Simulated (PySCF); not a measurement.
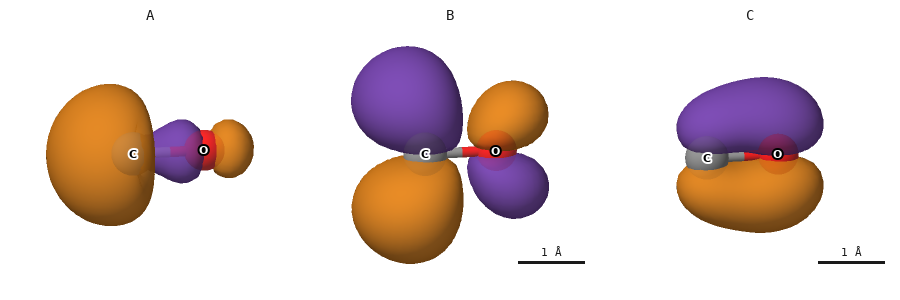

Figure 1: CO. Three frontier orbitals, each drawn at the value that holds 80 % of its norm (orange and purple are the two phases), in no order; of a degenerate pair one member is drawn.

Method: PBE0/def2-TZVP, non-relativistic Hamiltonian with scalar-relativistic core potentials where named, at a bond length of 1.125 Å (PySCF).

Label each orbital by symmetry, say whether it is occupied, and order them by energy.

Answer. Orbital C: π, occupied, −13.51 eV; bonding, with no node between the atoms.
Orbital A: σ, occupied, −10.72 eV; mainly on C (95 %).
Orbital B: π, empty, −0.64 eV; mainly on C (80 %).
